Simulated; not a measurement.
# Run report: BeZn4O, geometry relaxation (part 1 of 2)

- system: BeZn4O (P1, 12 atoms in the cell)
- method: DFT PBE, scalar-relativistic, plane waves, PAW

The structure was made by a generator, so it may or may not be a known phase. The run did not end well. Figures and captions count atoms from 1; the log counts them from 0 in places.

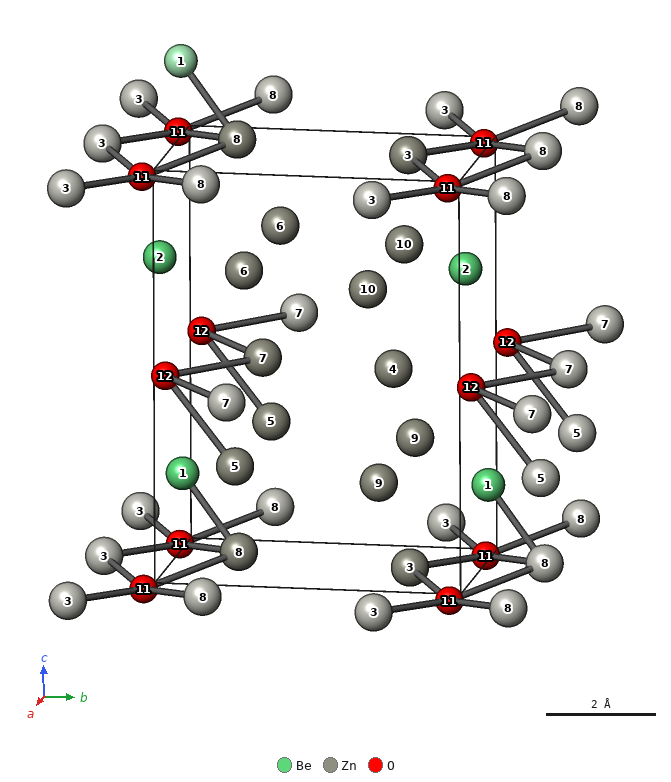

**Figure 1.** The starting structure (ball-and-stick view of the cell of the calculation, seen slightly off an axis; neighbours outside the cell are drawn fainter; atoms are numbered from 1 in the order of the input).

**Input**
```yaml
crystal:
  lattice:
    - [0.0425875601, 3.7387187114, -0.0600919684]
    - [-0.0127928335, -0.0874841084, 5.7251155953]
    - [7.8798486466, 0.0851751201, -0.0175745415]
  atoms:
    - { symbol: Be, position: [0.4810130564, 0.0303110738, 0.2099433468] }
    - { symbol: Be, position: [0.5809009925, -0.0295384947, 0.7433114074] }
    - { symbol: Zn, position: [0.5171377436, 0.7771131467, 0.0064295199] }
    - { symbol: Zn, position: [0.4870702003, 0.7222937696, 0.4836972782] }
    - { symbol: Zn, position: [-0.0197148489, 0.2616363434, 0.2874779827] }
    - { symbol: Zn, position: [0.0217206937, 0.2985858009, 0.7680370994] }
    - { symbol: Zn, position: [0.5017726962, 0.2966456162, 0.5001753864] }
    - { symbol: Zn, position: [0.4948846686, 0.2150018022, 1.0261176208] }
    - { symbol: Zn, position: [-0.0239753488, 0.7311875231, 0.2608554699] }
    - { symbol: Zn, position: [-0.0310454182, 0.6972707218, 0.7281174645] }
    - { symbol: O, position: [1.0051562998, -0.0360097133, -0.015506705] }
    - { symbol: O, position: [0.9850792649, 0.0355024103, 0.5013441289] }
basis:
  ecutwfc: 420
kpoints:
  mp_grid: { grid: [6, 4, 4] }
hamiltonian:
  xc: pbe
scf:
  occupations: { method: gaussian, width: 0.2 }
  lower_state_search: "off"
output:
  forces: true
  stress: true
  eigenvalues: true
relax:
  adjacent_minimum: "off"
  f_tol: 0.025
  max_steps: 60
  cell: { stress_tol: 0.25 }
```

Machine: 1 thread of Intel Xeon @ 2.70GHz, 189 GiB of memory available, shared host.

Launched with:
```bash
dft run input.yaml --threads 1 --pin off --max-ram 2560MiB --backend cpu --events-out ev --progress --plain --runs-dir out
```

**What the program printed**
```
Engine: dft, x86_64-unknown-linux-gnu
Pseudopotentials: kind: paw
Pseudopotential: Be, paw, valence charge 2, recommended cutoff 420 eV (normal), Be.paw
Pseudopotential: Zn, paw, valence charge 12, recommended cutoff 420 eV (normal), Zn.paw
Pseudopotential: O, paw, valence charge 6, recommended cutoff 420 eV (normal), O.paw
Functional definition: PBE
  parameter kappa = 0.804
  parameter beta = 0.06672455060314922
  exchange = pbe_x(kappa = kappa, mu = beta*pi^2/3)
  correlation = pbe_c(beta = beta)
Crystal: 12 atoms, lattice volume = 168.602 Å³
Basis set: ecut = 420 eV, 3305 PW (Γ), exchange–correlation on 50×80×108 points (8 copies of the dense FFT grid, shifted against one another)
Bands: 68, of which v1, the nominal top of the filled ones, is band 56 counted from 1 (55 counted from 0)
Symmetry: 1 space group operations
Space group: P1 (ITA 1), of the structure as read, at distance tolerance 5.5e-5 Å
k-points: 52 of 96 (time reversal used)
Non-local potential: Be, projectors of the file, l = 0: 2, l = 1: 2, l = 2: 1
Non-local potential: Zn, projectors of the file, l = 0: 2, l = 1: 2, l = 2: 3, l = 3: 1
Non-local potential: O, projectors of the file, l = 0: 2, l = 1: 2, l = 2: 1
PAW form: soft (Blöchl's): semilocal exchange-correlation on the pseudo side does not see the compensation charge
PAW one-centre angular grid: Be, 110 points (default); XC on 64 Gauss nodes
PAW one-centre angular grid: Zn, 590 points (default); XC on 64 Gauss nodes
PAW one-centre angular grid: O, 110 points (default); XC on 64 Gauss nodes
Initial density: superposition of atomic densities (neutral atoms: chi_scale 0, normalization atom), corrected by the library's trained network
Initial wavefunctions: pseudopotential atomic-orbital guess
Functional: x = pbe(κ = 0.804, μ = 0.2195149727645171), c = pbe(β = 0.06672455060314922)
SCF iter   1: F=—  HF=-27863.827891 eV  |F-HF|=—  |Δ(HF+E_count)|=         —  Δρ=4.18e-3  dr2=9.85e-2  ethr=1.77e-3  ⟨swp⟩=8.9  Hψ=16734  notcnv=0
preconditioner: auto → Kerker (q_TF=auto, 2.548 Å⁻¹)  [metal: Δε(μ)=0.004 eV  Ē_g=9.868 eV  σ=0.200 eV  W_gap=0.01  n_scr=46 (ndim 8)  ℏωp=30.3 eV  f_vac=0.000  D(μ)=3.62/eV (n_scr^D=20)]
SCF iter   2: F=—  HF=-27863.819834 eV  |F-HF|=—  |Δ(HF+E_count)|=   8.06e-3  Δρ=2.52e-3  dr2=3.45e-2  ethr=8.79e-5  ⟨swp⟩=1.0  Hψ=4108  notcnv=0
SCF iter   3: F=—  HF=-27863.815801 eV  |F-HF|=—  |Δ(HF+E_count)|=   4.03e-3  Δρ=1.38e-3  dr2=4.99e-3  ethr=3.08e-5  ⟨swp⟩=3.0  Hψ=6233  notcnv=0
SCF iter   4: F=—  HF=-27863.814500 eV  |F-HF|=—  |Δ(HF+E_count)|=   1.30e-3  Δρ=6.47e-4  dr2=1.07e-3  ethr=4.46e-6  ⟨swp⟩=2.0  Hψ=6101  notcnv=0
SCF iter   5: F=—  HF=-27863.814310 eV  |F-HF|=—  |Δ(HF+E_count)|=   1.90e-4  Δρ=2.42e-4  dr2=2.36e-4  ethr=9.52e-7  ⟨swp⟩=2.0  Hψ=6153  notcnv=0
SCF iter   6: F=—  HF=-27863.814274 eV  |F-HF|=—  |Δ(HF+E_count)|=   3.63e-5  Δρ=1.03e-4  dr2=3.32e-5  ethr=2.11e-7  ⟨swp⟩=2.0  Hψ=6178  notcnv=0
SCF iter   7: F=—  HF=-27863.814261 eV  |F-HF|=—  |Δ(HF+E_count)|=   1.29e-5  Δρ=8.10e-5  dr2=8.26e-6  ethr=2.97e-8  ⟨swp⟩=2.0  Hψ=6176  notcnv=0
SCF iter   8: F=—  HF=-27863.814257 eV  |F-HF|=—  |Δ(HF+E_count)|=   3.65e-6  Δρ=2.11e-5  dr2=1.33e-6  ethr=7.37e-9  ⟨swp⟩=2.0  Hψ=6003  notcnv=0
SCF iter   9: F=—  HF=-27863.814257 eV  |F-HF|=—  |Δ(HF+E_count)|=   8.00e-9  Δρ=5.94e-6  dr2=1.12e-7  ethr=1.19e-9  ⟨swp⟩=2.0  Hψ=6006  notcnv=0
SCF iter  10: F=-27863.814257 eV  HF=-27863.814257 eV  |F-HF|=3.87e-8  |Δ(HF+E_count)|=   1.52e-8  Δρ=4.01e-6  dr2=2.47e-8  ethr=8.93e-11  ⟨swp⟩=8.9  Hψ=15274  notcnv=0
SCF 1 converged in 10 iterations: F = -27863.814257 eV  dr2 = 2.47e-8
  greatest PAW one-centre occupation: 0.986 electrons in one spin orbital (limit 2), on the Zn atom at site 7 (counted from 0), in its partial waves of l = 2
relax step   1: F+E_penalty+E_count = -27863.81425739 eV  Δ(F+E_penalty+E_count) = +0.000e0 eV  max|allowed force component| = 5.079e0 eV/Å  Δτ_max = 0.0000 Å  P = +5.424 GPa  Ω = 168.602 Å³  (10 SCF iters, dr2 threshold 1.00e-7 eV, accepted)
Crystal: 12 atoms, lattice volume = 165.365 Å³
Basis set: ecut = 420 eV, 3237 PW (Γ), exchange–correlation on 50×80×108 points (8 copies of the dense FFT grid, shifted against one another)
Initial density: handed on by an earlier stage of this run
Initial wavefunctions: those handed on with the density
iter 1 solved again at ethr=4.55e-4 eV; its pass at ethr=3.10e-3 eV (dr2=5.09e-1 eV) is discarded
SCF iter   1: F=—  HF=-27865.090161 eV  |F-HF|=—  |Δ(HF+E_count)|=         —  Δρ=1.14e-2  dr2=5.08e-1  ethr=4.55e-4  ⟨swp⟩=1.0  Hψ=19207  notcnv=0
preconditioner: auto → Kerker (q_TF=auto, 2.557 Å⁻¹)  [metal: Δε(μ)=0.005 eV  Ē_g=9.938 eV  σ=0.200 eV  W_gap=0.01  n_scr=46 (ndim 8)  ℏωp=30.6 eV  f_vac=0.000  D(μ)=3.78/eV (n_scr^D=22)]
SCF iter   2: F=—  HF=-27865.030481 eV  |F-HF|=—  |Δ(HF+E_count)|=   5.97e-2  Δρ=6.00e-3  dr2=2.02e-1  ethr=4.53e-4  ⟨swp⟩=1.0  Hψ=3536  notcnv=0
SCF iter   3: F=—  HF=-27864.999754 eV  |F-HF|=—  |Δ(HF+E_count)|=   3.07e-2  Δρ=2.71e-3  dr2=1.48e-2  ethr=1.81e-4  ⟨swp⟩=2.9  Hψ=6526  notcnv=0
SCF iter   4: F=—  HF=-27864.994372 eV  |F-HF|=—  |Δ(HF+E_count)|=   5.38e-3  Δρ=1.16e-3  dr2=2.56e-3  ethr=1.32e-5  ⟨swp⟩=2.0  Hψ=6096  notcnv=0
SCF iter   5: F=—  HF=-27864.993796 eV  |F-HF|=—  |Δ(HF+E_count)|=   5.76e-4  Δρ=2.62e-4  dr2=2.26e-4  ethr=2.28e-6  ⟨swp⟩=2.7  Hψ=6783  notcnv=0
SCF iter   6: F=—  HF=-27864.993894 eV  |F-HF|=—  |Δ(HF+E_count)|=   9.84e-5  Δρ=1.31e-4  dr2=2.80e-5  ethr=2.02e-7  ⟨swp⟩=2.0  Hψ=6063  notcnv=0
SCF iter   7: F=—  HF=-27864.993894 eV  |F-HF|=—  |Δ(HF+E_count)|=   5.77e-8  Δρ=1.05e-4  dr2=1.43e-5  ethr=2.50e-8  ⟨swp⟩=2.0  Hψ=6266  notcnv=0
SCF iter   8: F=—  HF=-27864.993888 eV  |F-HF|=—  |Δ(HF+E_count)|=   6.20e-6  Δρ=3.23e-5  dr2=2.45e-6  ethr=1.27e-8  ⟨swp⟩=2.0  Hψ=5864  notcnv=0
SCF iter   9: F=-27864.993888 eV  HF=-27864.993888 eV  |F-HF|=1.80e-7  |Δ(HF+E_count)|=   3.26e-7  Δρ=9.32e-6  dr2=2.60e-7  ethr=1.07e-9  ⟨swp⟩=7.6  Hψ=16217  notcnv=0
SCF 2 converged in 9 iterations: F = -27864.993888 eV  dr2 = 2.60e-7
relax step   2: F+E_penalty+E_count = -27864.99388761 eV  Δ(F+E_penalty+E_count) = -1.180e0 eV  max|allowed force component| = 3.150e0 eV/Å  Δτ_max = 0.1318 Å  P = +4.177 GPa  Ω = 165.365 Å³  energy of the carried Pulay correction = +4.842e-3 eV  (9 SCF iters, dr2 threshold 1.20e-6 eV, accepted)
Crystal: 12 atoms, lattice volume = 166.944 Å³
Basis set: ecut = 420 eV, 3277 PW (Γ), exchange–correlation on 50×80×108 points (8 copies of the dense FFT grid, shifted against one another)
iter 1 solved again at ethr=1.83e-3 eV; its pass at ethr=3.10e-3 eV (dr2=2.05e0 eV) is discarded
SCF iter   1: F=—  HF=-27866.482062 eV  |F-HF|=—  |Δ(HF+E_count)|=         —  Δρ=1.97e-2  dr2=2.06e0  ethr=1.83e-3  ⟨swp⟩=1.0  Hψ=18182  notcnv=0
preconditioner: auto → Kerker (q_TF=auto, 2.553 Å⁻¹)  [metal: Δε(μ)=0.056 eV  Ē_g=9.950 eV  σ=0.200 eV  W_gap=0.16  n_scr=48 (ndim 8)  ℏωp=30.4 eV  f_vac=0.000  D(μ)=3.25/eV (n_scr^D=16)]
SCF iter   2: F=—  HF=-27866.268876 eV  |F-HF|=—  |Δ(HF+E_count)|=   2.13e-1  Δρ=1.05e-2  dr2=9.07e-1  ethr=1.83e-3  ⟨swp⟩=1.0  Hψ=3536  notcnv=0
SCF iter   3: F=—  HF=-27866.147714 eV  |F-HF|=—  |Δ(HF+E_count)|=   1.21e-1  Δρ=5.99e-3  dr2=7.45e-2  ethr=8.10e-4  ⟨swp⟩=2.9  Hψ=7052  notcnv=0  defer=62
SCF iter   4: F=—  HF=-27866.120929 eV  |F-HF|=—  |Δ(HF+E_count)|=   2.68e-2  Δρ=2.27e-3  dr2=1.08e-2  ethr=6.65e-5  ⟨swp⟩=2.0  Hψ=6098  notcnv=0  defer=62
SCF iter   5: F=—  HF=-27866.119125 eV  |F-HF|=—  |Δ(HF+E_count)|=   1.80e-3  Δρ=6.31e-4  dr2=1.27e-3  ethr=9.64e-6  ⟨swp⟩=2.3  Hψ=6334  notcnv=0  defer=62
SCF iter   6: F=—  HF=-27866.118986 eV  |F-HF|=—  |Δ(HF+E_count)|=   1.39e-4  Δρ=2.82e-4  dr2=1.25e-4  ethr=1.13e-6  ⟨swp⟩=2.0  Hψ=6034  notcnv=0  defer=62
SCF iter   7: F=—  HF=-27866.119088 eV  |F-HF|=—  |Δ(HF+E_count)|=   1.02e-4  Δρ=2.19e-4  dr2=6.03e-5  ethr=1.12e-7  ⟨swp⟩=2.0  Hψ=6276  notcnv=0  defer=70
SCF iter   8: F=—  HF=-27866.119060 eV  |F-HF|=—  |Δ(HF+E_count)|=   2.80e-5  Δρ=4.23e-5  dr2=7.62e-6  ethr=5.38e-8  ⟨swp⟩=2.0  Hψ=6161  notcnv=0  defer=72
SCF iter   9: F=-27866.119060 eV  HF=-27866.119060 eV  |F-HF|=3.65e-7  |Δ(HF+E_count)|=   1.33e-7  Δρ=1.56e-5  dr2=9.37e-7  ethr=1.07e-9  ⟨swp⟩=9.6  Hψ=20604  notcnv=0
SCF 3 converged in 9 iterations: F = -27866.119060 eV  dr2 = 9.37e-7
relax step   3: F+E_penalty+E_count = -27866.11905998 eV  Δ(F+E_penalty+E_count) = -1.125e0 eV  max|allowed force component| = 1.375e0 eV/Å  Δτ_max = 0.1952 Å  P = +1.224 GPa  Ω = 166.944 Å³  energy of the carried Pulay correction = +2.469e-3 eV  (9 SCF iters, dr2 threshold 1.20e-6 eV, accepted)
Crystal: 12 atoms, lattice volume = 168.107 Å³
Basis set: ecut = 420 eV, 3307 PW (Γ), exchange–correlation on 50×80×108 points (8 copies of the dense FFT grid, shifted against one another)
iter 1 solved again at ethr=1.19e-3 eV; its pass at ethr=3.10e-3 eV (dr2=1.33e0 eV) is discarded
SCF iter   1: F=—  HF=-27867.184069 eV  |F-HF|=—  |Δ(HF+E_count)|=         —  Δρ=1.88e-2  dr2=1.33e0  ethr=1.19e-3  ⟨swp⟩=1.0  Hψ=18289  notcnv=0
preconditioner: auto → Kerker (q_TF=auto, 2.550 Å⁻¹)  [metal: Δε(μ)=0.047 eV  Ē_g=10.010 eV  σ=0.200 eV  W_gap=0.13  n_scr=48 (ndim 8)  ℏωp=30.3 eV  f_vac=0.000  D(μ)=3.63/eV (n_scr^D=20)]
SCF iter   2: F=—  HF=-27867.027535 eV  |F-HF|=—  |Δ(HF+E_count)|=   1.57e-1  Δρ=9.80e-3  dr2=5.49e-1  ethr=1.18e-3  ⟨swp⟩=1.0  Hψ=3536  notcnv=0
SCF iter   3: F=—  HF=-27866.948348 eV  |F-HF|=—  |Δ(HF+E_count)|=   7.92e-2  Δρ=4.59e-3  dr2=5.00e-2  ethr=4.90e-4  ⟨swp⟩=3.1  Hψ=6692  notcnv=0
SCF iter   4: F=—  HF=-27866.932679 eV  |F-HF|=—  |Δ(HF+E_count)|=   1.57e-2  Δρ=1.82e-3  dr2=1.04e-2  ethr=4.47e-5  ⟨swp⟩=2.0  Hψ=6221  notcnv=0  defer=1
SCF iter   5: F=—  HF=-27866.931108 eV  |F-HF|=—  |Δ(HF+E_count)|=   1.57e-3  Δρ=6.11e-4  dr2=8.43e-4  ethr=9.29e-6  ⟨swp⟩=2.5  Hψ=5055  notcnv=0  defer=1
SCF iter   6: F=—  HF=-27866.930940 eV  |F-HF|=—  |Δ(HF+E_count)|=   1.68e-4  Δρ=2.42e-4  dr2=1.02e-4  ethr=7.53e-7  ⟨swp⟩=2.0  Hψ=6155  notcnv=0  defer=1
SCF iter   7: F=—  HF=-27866.930940 eV  |F-HF|=—  |Δ(HF+E_count)|=   3.80e-7  Δρ=1.99e-4  dr2=5.34e-5  ethr=9.10e-8  ⟨swp⟩=2.0  Hψ=6162  notcnv=0  defer=1
SCF iter   8: F=—  HF=-27866.930916 eV  |F-HF|=—  |Δ(HF+E_count)|=   2.43e-5  Δρ=4.09e-5  dr2=5.31e-6  ethr=4.77e-8  ⟨swp⟩=2.0  Hψ=6155  notcnv=0  defer=1
SCF iter   9: F=-27866.930916 eV  HF=-27866.930916 eV  |F-HF|=3.02e-7  |Δ(HF+E_count)|=   3.73e-8  Δρ=1.35e-5  dr2=5.84e-7  ethr=1.07e-9  ⟨swp⟩=11.3  Hψ=20949  notcnv=0
SCF 4 converged in 9 iterations: F = -27866.930916 eV  dr2 = 5.84e-7
  greatest PAW one-centre occupation: 0.985 electrons in one spin orbital (limit 2), on the Zn atom at site 7 (counted from 0), in its partial waves of l = 2
relax step   4: F+E_penalty+E_count = -27866.93091554 eV  Δ(F+E_penalty+E_count) = -8.119e-1 eV  max|allowed force component| = 1.417e0 eV/Å  Δτ_max = 0.2000 Å  P = +0.601 GPa  Ω = 168.107 Å³  energy of the carried Pulay correction = +7.351e-4 eV  (9 SCF iters, dr2 threshold 1.20e-6 eV, accepted)
Crystal: 12 atoms, lattice volume = 169.022 Å³
Basis set: ecut = 420 eV, 3329 PW (Γ), exchange–correlation on 50×80×108 points (8 copies of the dense FFT grid, shifted against one another)
iter 1 solved again at ethr=1.31e-3 eV; its pass at ethr=3.10e-3 eV (dr2=1.46e0 eV) is discarded
SCF iter   1: F=—  HF=-27867.989107 eV  |F-HF|=—  |Δ(HF+E_count)|=         —  Δρ=1.82e-2  dr2=1.45e0  ethr=1.31e-3  ⟨swp⟩=1.0  Hψ=18085  notcnv=0
preconditioner: auto → Kerker (q_TF=auto, 2.547 Å⁻¹)  [metal: Δε(μ)=0.037 eV  Ē_g=10.107 eV  σ=0.200 eV  W_gap=0.10  n_scr=48 (ndim 8)  ℏωp=30.2 eV  f_vac=0.000  D(μ)=4.04/eV (n_scr^D=24)]
SCF iter   2: F=—  HF=-27867.835010 eV  |F-HF|=—  |Δ(HF+E_count)|=   1.54e-1  Δρ=9.48e-3  dr2=5.83e-1  ethr=1.30e-3  ⟨swp⟩=1.0  Hψ=3536  notcnv=0
SCF iter   3: F=—  HF=-27867.758215 eV  |F-HF|=—  |Δ(HF+E_count)|=   7.68e-2  Δρ=4.48e-3  dr2=5.07e-2  ethr=5.20e-4  ⟨swp⟩=3.0  Hψ=6774  notcnv=0  defer=1
SCF iter   4: F=—  HF=-27867.743626 eV  |F-HF|=—  |Δ(HF+E_count)|=   1.46e-2  Δρ=1.75e-3  dr2=9.41e-3  ethr=4.53e-5  ⟨swp⟩=2.0  Hψ=6276  notcnv=0  defer=2
SCF iter   5: F=—  HF=-27867.742312 eV  |F-HF|=—  |Δ(HF+E_count)|=   1.31e-3  Δρ=5.91e-4  dr2=6.43e-4  ethr=8.40e-6  ⟨swp⟩=2.8  Hψ=5871  notcnv=0  defer=2
SCF iter   6: F=—  HF=-27867.742285 eV  |F-HF|=—  |Δ(HF+E_count)|=   2.65e-5  Δρ=2.51e-4  dr2=1.14e-4  ethr=5.74e-7  ⟨swp⟩=2.0  Hψ=6133  notcnv=0  defer=4
SCF iter   7: F=—  HF=-27867.742271 eV  |F-HF|=—  |Δ(HF+E_count)|=   1.40e-5  Δρ=1.74e-4  dr2=4.02e-5  ethr=1.02e-7  ⟨swp⟩=2.0  Hψ=6137  notcnv=0  defer=4
SCF iter   8: F=—  HF=-27867.742256 eV  |F-HF|=—  |Δ(HF+E_count)|=   1.58e-5  Δρ=3.79e-5  dr2=4.33e-6  ethr=3.59e-8  ⟨swp⟩=2.0  Hψ=6120  notcnv=0  defer=4
SCF iter   9: F=-27867.742256 eV  HF=-27867.742256 eV  |F-HF|=1.85e-7  |Δ(HF+E_count)|=   1.46e-7  Δρ=1.25e-5  dr2=5.49e-7  ethr=1.07e-9  ⟨swp⟩=11.5  Hψ=20997  notcnv=0
SCF 5 converged in 9 iterations: F = -27867.742256 eV  dr2 = 5.49e-7
relax step   5: F+E_penalty+E_count = -27867.74225551 eV  Δ(F+E_penalty+E_count) = -8.113e-1 eV  max|allowed force component| = 1.535e0 eV/Å  Δτ_max = 0.1925 Å  P = +1.105 GPa  Ω = 169.022 Å³  energy of the carried Pulay correction = -6.215e-4 eV  (9 SCF iters, dr2 threshold 1.20e-6 eV, accepted)
Crystal: 12 atoms, lattice volume = 171.149 Å³
Basis set: ecut = 420 eV, 3359 PW (Γ), exchange–correlation on 50×80×108 points (8 copies of the dense FFT grid, shifted against one another)
iter 1 solved again at ethr=1.05e-3 eV; its pass at ethr=3.10e-3 eV (dr2=1.18e0 eV) is discarded
SCF iter   1: F=—  HF=-27868.772279 eV  |F-HF|=—  |Δ(HF+E_count)|=         —  Δρ=1.83e-2  dr2=1.16e0  ethr=1.05e-3  ⟨swp⟩=1.0  Hψ=18150  notcnv=0
preconditioner: auto → Kerker (q_TF=auto, 2.542 Å⁻¹)  [metal: Δε(μ)=0.024 eV  Ē_g=10.166 eV  σ=0.200 eV  W_gap=0.07  n_scr=48 (ndim 8)  ℏωp=30.0 eV  f_vac=0.000  D(μ)=4.34/eV (n_scr^D=28)]
SCF iter   2: F=—  HF=-27868.641662 eV  |F-HF|=—  |Δ(HF+E_count)|=   1.31e-1  Δρ=9.59e-3  dr2=4.56e-1  ethr=1.03e-3  ⟨swp⟩=1.0  Hψ=3536  notcnv=0
SCF iter   3: F=—  HF=-27868.579193 eV  |F-HF|=—  |Δ(HF+E_count)|=   6.25e-2  Δρ=3.65e-3  dr2=3.21e-2  ethr=4.07e-4  ⟨swp⟩=3.0  Hψ=6637  notcnv=0
SCF iter   4: F=—  HF=-27868.570557 eV  |F-HF|=—  |Δ(HF+E_count)|=   8.64e-3  Δρ=1.60e-3  dr2=5.61e-3  ethr=2.87e-5  ⟨swp⟩=2.0  Hψ=6324  notcnv=0
SCF iter   5: F=—  HF=-27868.569389 eV  |F-HF|=—  |Δ(HF+E_count)|=   1.17e-3  Δρ=5.54e-4  dr2=1.06e-3  ethr=5.01e-6  ⟨swp⟩=2.0  Hψ=5778  notcnv=0
SCF iter   6: F=—  HF=-27868.569359 eV  |F-HF|=—  |Δ(HF+E_count)|=   3.05e-5  Δρ=2.28e-4  dr2=9.61e-5  ethr=9.50e-7  ⟨swp⟩=2.0  Hψ=6136  notcnv=0
SCF iter   7: F=—  HF=-27868.569357 eV  |F-HF|=—  |Δ(HF+E_count)|=   2.39e-6  Δρ=1.60e-4  dr2=3.18e-5  ethr=8.58e-8  ⟨swp⟩=2.0  Hψ=6267  notcnv=0
SCF iter   8: F=—  HF=-27868.569344 eV  |F-HF|=—  |Δ(HF+E_count)|=   1.25e-5  Δρ=3.76e-5  dr2=3.80e-6  ethr=2.83e-8  ⟨swp⟩=2.0  Hψ=6140  notcnv=0
SCF iter   9: F=-27868.569344 eV  HF=-27868.569344 eV  |F-HF|=1.16e-7  |Δ(HF+E_count)|=   9.89e-8  Δρ=1.24e-5  dr2=3.84e-7  ethr=1.07e-9  ⟨swp⟩=11.3  Hψ=21089  notcnv=0
SCF 6 converged in 9 iterations: F = -27868.569344 eV  dr2 = 3.84e-7
relax step   6: F+E_penalty+E_count = -27868.56934383 eV  Δ(F+E_penalty+E_count) = -8.271e-1 eV  max|allowed force component| = 1.758e0 eV/Å  Δτ_max = 0.1954 Å  P = +2.185 GPa  Ω = 171.149 Å³  energy of the carried Pulay correction = -3.745e-3 eV  (9 SCF iters, dr2 threshold 1.20e-6 eV, accepted)
Crystal: 12 atoms, lattice volume = 174.308 Å³
Basis set: ecut = 420 eV, 3415 PW (Γ), exchange–correlation on 50×80×108 points (8 copies of the dense FFT grid, shifted against one another)
iter 1 solved again at ethr=3.43e-4 eV; its pass at ethr=3.10e-3 eV (dr2=3.85e-1 eV) is discarded
```

The PBE cell relaxation behind this (12 atoms in its input) was stopped at its time limit after 9.3 min of wall time on one thread of Intel Xeon at 2.7 GHz. The machine was shared, and the program was a development build.
